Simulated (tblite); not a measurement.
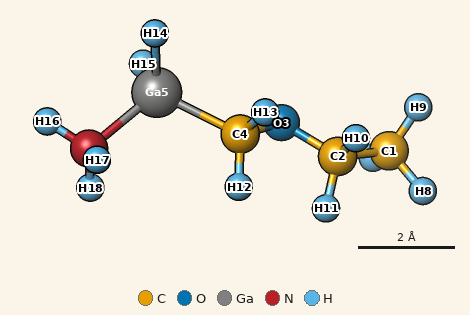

Fig. 1: The starting structure (ball-and-stick view, seen at an oblique angle; atoms are numbered from 1 in the order of the input). Sticks mark near contacts. Bond lengths as drawn: C–C 1.50 Å, C–Ga 1.97 Å, C–H 1.09 to 1.13 Å, C–O 1.41 to 1.42 Å, Ga–H 1.58 to 1.62 Å, Ga–N 1.92 Å and H–N 1.04 to 1.05 Å.

Geometry relaxation of C3H12GaNO (part 1 of 2)

The run: geometry relaxation of C3H12GaNO. Method and program: GFN2-xTB geometry optimisation, gas phase (tblite 0.8.0).

### The input
```
{"job": {"kind": "relax", "xc": "GFN2-xTB", "basis": "xTB"}, "charge": 0, "multiplicity": 1}
C     -3.234600    -0.027700     0.657100
C     -1.964000    -0.100200    -0.130800
O     -0.830600     0.289000     0.640000
C      0.233300     0.151000    -0.276600
Ga     1.975300     0.628300     0.512500
N      3.328800    -0.629000    -0.015100
H     -3.170500    -0.465200     1.675200
H     -3.968900    -0.663700     0.093300
H     -3.683600     0.984100     0.648700
H     -2.064800     0.548200    -1.006400
H     -1.830400    -1.158100    -0.490200
H      0.149900    -0.892900    -0.650600
H     -0.011400     0.874700    -1.082300
H      2.412400     2.043700    -0.144500
H      1.988800     0.832900     2.082500
H      4.229900    -0.254400     0.369800
H      3.377600    -0.599700    -1.055000
H      3.053900    -1.554600     0.366400
```

The first line tells a small driver script what to run in tblite; the rest is the geometry in Å.

Machine: 1 CPU thread, shared host.

Command:
```bash
OMP_NUM_THREADS=1 python <driver script> task.json out
```

### What the program printed
```
step      E/eV     max force
  0    -562.09151    2.913
  1    -562.34588    2.199
  2    -562.55348    1.044
  3    -562.64497    0.758
  4    -562.73402    0.601
  5    -562.76708    0.484
  6    -562.79175    0.393
  7    -562.81153    0.349
  8    -562.82922    0.392
  9    -562.84528    0.355
 10    -562.86129    0.372
 11    -562.87596    0.321
 12    -562.88828    0.299
 13    -562.89853    0.418
 14    -562.90887    0.417
 15    -562.91839    0.254
 16    -562.92467    0.218
 17    -562.92900    0.140
 18    -562.93246    0.161
 19    -562.93530    0.132
 20    -562.93858    0.142
 21    -562.94298    0.190
 22    -562.94872    0.202
 23    -562.95528    0.244
 24    -562.96193    0.220
 25    -562.96805    0.180
 26    -562.97333    0.170
 27    -562.97829    0.204
 28    -562.98344    0.230
 29    -562.98936    0.210
 30    -562.99662    0.237
 31    -563.00517    0.336
 32    -563.01519    0.375
 33    -563.02652    0.302
 34    -563.03683    0.253
 35    -563.04590    0.252
 36    -563.05483    0.190
 37    -563.06236    0.263
 38    -563.06728    0.268
 39    -563.07366    0.234
 40    -563.07884    0.176
 41    -563.08806    0.126
 42    -563.09251    0.191
 43    -563.09913    0.203
 44    -563.10312    0.139
 45    -563.10747    0.138
 46    -563.11180    0.185
 47    -563.11712    0.217
 48    -563.12243    0.208
 49    -563.12765    0.168
 50    -563.13310    0.173
 51    -563.13897    0.251
 52    -563.14468    0.310
 53    -563.15010    0.297
 54    -563.15517    0.167
 55    -563.15946    0.132
 56    -563.16242    0.133
 57    -563.16519    0.150
 58    -563.16871    0.127
 59    -563.17323    0.149
 60    -563.17767    0.149
 61    -563.18090    0.130
 62    -563.18365    0.143
 63    -563.18664    0.135
 64    -563.19065    0.161
 65    -563.19423    0.152
 66    -563.19681    0.104
 67    -563.19873    0.105
 68    -563.20047    0.112
 69    -563.20211    0.104
 70    -563.20388    0.118
 71    -563.20590    0.120
 72    -563.20852    0.124
 73    -563.21186    0.136
 74    -563.21524    0.117
 75    -563.21802    0.113
 76    -563.22036    0.107
 77    -563.22263    0.121
 78    -563.22520    0.118
 79    -563.22761    0.113
 80    -563.22972    0.123
 81    -563.23272    0.119
 82    -563.23587    0.132
 83    -563.23874    0.108
 84    -563.24104    0.121
 85    -563.24360    0.132
 86    -563.24695    0.168
 87    -563.25021    0.169
 88    -563.25330    0.095
 89    -563.25502    0.087
 90    -563.25609    0.084
 91    -563.25743    0.078
 92    -563.25885    0.078
 93    -563.25976    0.072
 94    -563.26099    0.083
 95    -563.26239    0.082
 96    -563.26423    0.110
 97    -563.26612    0.102
 98    -563.26745    0.073
 99    -563.26815    0.054
100    -563.26861    0.054
101    -563.26898    0.061
102    -563.26941    0.057
103    -563.26989    0.056
104    -563.27043    0.052
105    -563.27112    0.060
106    -563.27213    0.073
107    -563.27344    0.084
108    -563.27483    0.089
109    -563.27602    0.086
110    -563.27712    0.055
111    -563.27790    0.101
112    -563.27846    0.049
113    -563.27883    0.061
114    -563.27922    0.062
115    -563.27950    0.053
116    -563.27983    0.026
117    -563.27999    0.027
118    -563.28008    0.031
119    -563.28019    0.039
120    -563.28047    0.037
121    -563.28090    0.048
122    -563.28148    0.058
123    -563.28204    0.049
124    -563.28250    0.056
125    -563.28288    0.047
126    -563.28326    0.047
127    -563.28377    0.068
128    -563.28444    0.072
129    -563.28529    0.056
130    -563.28613    0.057
131    -563.28673    0.058
132    -563.28708    0.059
133    -563.28741    0.056
134    -563.28767    0.039
135    -563.28787    0.025
136    -563.28802    0.027
137    -563.28813    0.022
138    -563.28819    0.018
139    -563.28823    0.015
140    -563.28826    0.011
141    -563.28828    0.009
```

### Trajectory as extended XYZ (Å, eV, eV/Å), 12 of the 142 frames kept, from step=0 to step=141
```
18
Properties=species:S:1:pos:R:3:forces:R:3 step=0 energy=-562.09151
C    -3.2346   -0.0277    0.6571   -1.9540  -0.5840  -0.0530
C    -1.9640   -0.1002   -0.1308    0.0200  -0.2570   0.8970
O    -0.8306    0.2890    0.6400   -0.7820  -0.4700  -0.6270
C     0.2333    0.1510   -0.2766    0.3310  -0.1190  -0.0850
Ga    1.9753    0.6283    0.5125   -1.0800   2.4490   1.1490
N     3.3288   -0.6290   -0.0151    1.1530  -0.2900  -0.3280
H    -3.1705   -0.4652    1.6752    0.1790   0.5930  -0.6700
H    -3.9689   -0.6637    0.0933    0.3730   0.4430   0.5260
H    -3.6836    0.9841    0.6487    0.5240  -0.4960   0.4410
H    -2.0648    0.5482   -1.0064    0.1360   0.0410  -0.1990
H    -1.8304   -1.1581   -0.4902    0.0910   0.5600   0.1890
H     0.1499   -0.8929   -0.6506    0.1900   0.1310  -0.5580
H    -0.0114    0.8747   -1.0823    0.3240  -0.4380  -0.4730
H     2.4124    2.0437   -0.1445    0.2420  -0.5080   0.1340
H     1.9888    0.8329    2.0825    0.2470  -0.3110  -0.2970
H     4.2299   -0.2544    0.3698   -0.7430  -0.7860  -0.3600
H     3.3776   -0.5997   -1.0550    0.1010  -0.4080   0.7670
H     3.0539   -1.5546    0.3664    0.6490   0.4510  -0.4520
18
Properties=species:S:1:pos:R:3:forces:R:3 step=13 energy=-562.89853
C    -3.3215   -0.0395    0.6847   -0.0440  -0.0140  -0.0030
C    -2.0630   -0.1364   -0.1663    0.1000  -0.0070   0.0090
O    -0.8824    0.2569    0.5042   -0.0140   0.0870   0.0540
C     0.2481    0.1589   -0.3692   -0.0630   0.0120   0.0560
Ga    1.8586    0.9048    0.6566   -0.2870  -0.2370  -0.1910
N     3.3610   -0.6145    0.0024   -0.0030   0.0740   0.0260
H    -3.1570   -0.4509    1.6764    0.1010   0.0340  -0.0010
H    -4.1127   -0.6121    0.2033    0.0240  -0.0050  -0.0070
H    -3.6668    0.9864    0.7739    0.1430   0.0550   0.0970
H    -2.1715    0.4924   -1.0622   -0.1090   0.0170  -0.1240
H    -1.9307   -1.1757   -0.5055   -0.0300  -0.1190  -0.0340
H     0.3164   -0.8923   -0.7296    0.0500   0.1060   0.0100
H     0.0411    0.7709   -1.2752    0.0930  -0.0820   0.0440
H     2.5634    2.0980   -0.0712    0.0720   0.0440   0.1230
H     2.0747    0.7942    2.1964   -0.0290   0.0100  -0.1230
H     4.2792   -0.3425    0.3521   -0.0520  -0.0710  -0.0010
H     3.4110   -0.6392   -1.0169   -0.0190  -0.0170   0.1070
H     3.1435   -1.5531    0.3402    0.0650   0.1160  -0.0420
18
Properties=species:S:1:pos:R:3:forces:R:3 step=26 energy=-562.97333
C    -3.2620   -0.0216    0.7220    0.0920   0.0330  -0.0080
C    -2.0872   -0.1634   -0.2335   -0.0490   0.0140   0.0040
O    -0.9138    0.3202    0.3885   -0.0520   0.0170  -0.0570
C     0.2313    0.1531   -0.4470   -0.0850  -0.0050  -0.0540
Ga    1.7851    0.8964    0.6202    0.1090  -0.0390   0.0830
N     3.3540   -0.5773    0.0325   -0.0660   0.0640   0.0180
H    -2.9956   -0.4898    1.6662   -0.0930   0.0160   0.0210
H    -4.1509   -0.4973    0.3118    0.0760   0.0220   0.0150
H    -3.4658    1.0318    0.8958   -0.0130  -0.0240   0.0530
H    -2.2830    0.3950   -1.1698    0.0740  -0.0350   0.1210
H    -1.9496   -1.2271   -0.5078    0.0260   0.0800   0.0450
H     0.2870   -0.9186   -0.7225    0.1340  -0.0050  -0.1040
H     0.0641    0.7101   -1.3871    0.0260  -0.0530  -0.1300
H     2.6159    2.1274    0.0878   -0.1290  -0.0610   0.0180
H     1.9379    0.6927    2.1546   -0.0870  -0.0050  -0.0230
H     4.2658   -0.3046    0.3916    0.0040   0.0140   0.0340
H     3.4155   -0.6079   -0.9829    0.0160  -0.0350  -0.0170
H     3.1426   -1.5129    0.3738    0.0180   0.0010  -0.0200
18
Properties=species:S:1:pos:R:3:forces:R:3 step=38 energy=-563.06728
C    -3.0722    0.0563    0.8465   -0.0750   0.1250   0.0590
C    -2.0241   -0.1484   -0.2355   -0.0180   0.0370   0.0200
O    -0.7893    0.4348    0.1376   -0.0810  -0.1530  -0.0550
C     0.2843    0.0875   -0.7705   -0.0030  -0.0330   0.1070
Ga    1.5626    0.8065    0.5931    0.1720   0.1050  -0.1770
N     3.3110   -0.5094    0.0803    0.0030   0.0480   0.0570
H    -2.8297   -0.5498    1.7165   -0.0240   0.0250  -0.0060
H    -4.0596   -0.2244    0.4722    0.1890   0.0180   0.0730
H    -3.0939    1.1009    1.1575    0.0060  -0.0640  -0.0850
H    -2.3655    0.2786   -1.1941    0.0480   0.0540   0.0640
H    -1.8646   -1.2271   -0.3844   -0.0400  -0.0560  -0.0850
H     0.2843   -1.0130   -0.8946   -0.0520   0.0660  -0.1860
H     0.1064    0.5429   -1.7590   -0.0440  -0.1350   0.0830
H     2.3853    2.1177    0.3263   -0.1040   0.0130   0.0890
H     1.3860    0.4054    2.0724   -0.0260  -0.0050  -0.0280
H     4.1508   -0.1424    0.5210    0.0020  -0.0590   0.0230
H     3.4813   -0.5605   -0.9238   -0.0410  -0.0030   0.0980
H     3.1382   -1.4491    0.4325    0.0870   0.0170  -0.0510
18
Properties=species:S:1:pos:R:3:forces:R:3 step=51 energy=-563.13897
C    -3.0141    0.1057    0.8895    0.1170  -0.0080  -0.0470
C    -2.0082   -0.1580   -0.2226    0.0660  -0.0050  -0.0580
O    -0.7108    0.2620    0.1474   -0.0060  -0.0020   0.0110
C     0.2875   -0.0089   -0.8711    0.0370  -0.0100   0.0720
Ga    1.5172    0.7611    0.5165   -0.0830  -0.0540   0.2310
N     3.3474   -0.4781    0.1568   -0.0040   0.0370   0.0110
H    -2.7629   -0.4650    1.7804    0.0470  -0.0570  -0.0580
H    -4.0095   -0.1807    0.5499    0.0870   0.1000   0.0680
H    -2.9925    1.1585    1.1588   -0.0860   0.0240  -0.0690
H    -2.2911    0.3790   -1.1433   -0.1350  -0.0220   0.0360
H    -1.9641   -1.2354   -0.4559   -0.0990   0.0190   0.0010
H     0.2795   -1.0918   -1.0884   -0.0190   0.0150  -0.0790
H     0.0139    0.5091   -1.8043   -0.0050  -0.0430   0.0540
H     2.1746    2.1746    0.3879   -0.0210  -0.0350  -0.0860
H     1.2401    0.3342    1.9812    0.0740  -0.0090  -0.0880
H     4.1927   -0.1410    0.6106   -0.0090   0.0270  -0.0090
H     3.4967   -0.4785   -0.8505    0.0650   0.0130   0.0070
H     3.1949   -1.4406    0.4512   -0.0260   0.0100   0.0010
18
Properties=species:S:1:pos:R:3:forces:R:3 step=64 energy=-563.19065
C    -2.8926    0.1779    0.9334   -0.0310   0.0570   0.1320
C    -2.0259   -0.1597   -0.2651   -0.1390   0.0530   0.0610
O    -0.6825    0.0999    0.0691    0.0170  -0.0030   0.0630
C     0.3016   -0.1442   -0.9774    0.0210  -0.0220  -0.0060
Ga    1.3981    0.6212    0.5222   -0.0020   0.0300  -0.0280
N     3.3703   -0.3817    0.2290    0.0090  -0.0090  -0.0010
H    -2.5635   -0.3933    1.7973    0.0130  -0.0370   0.0190
H    -3.9356   -0.0521    0.7311    0.0190   0.0420  -0.0180
H    -2.7859    1.2352    1.1680   -0.0570  -0.0110   0.0050
H    -2.3319    0.4542   -1.1227    0.0530   0.0080  -0.1360
H    -2.1473   -1.2200   -0.5272    0.0720  -0.0540  -0.0770
H     0.2415   -1.1947   -1.3060   -0.0540   0.0090   0.0370
H     0.0429    0.4752   -1.8488    0.0310  -0.0300  -0.0570
H     1.8596    2.1026    0.3469   -0.0440  -0.0530   0.0370
H     1.1581    0.1351    1.9655    0.0710  -0.0130  -0.0450
H     4.1706   -0.0428    0.7572   -0.0380   0.0220   0.0120
H     3.6038   -0.3519   -0.7621    0.0190   0.0160   0.0160
H     3.2101   -1.3547    0.4836    0.0400  -0.0070  -0.0140
```

The GFN2-xTB geometry optimisation behind this (18 atoms in its input) took 0.94 s of wall time on one thread of Arm Neoverse V1, with a peak memory of 0.17 GiB. The machine was shared with other jobs, which can slow a run.
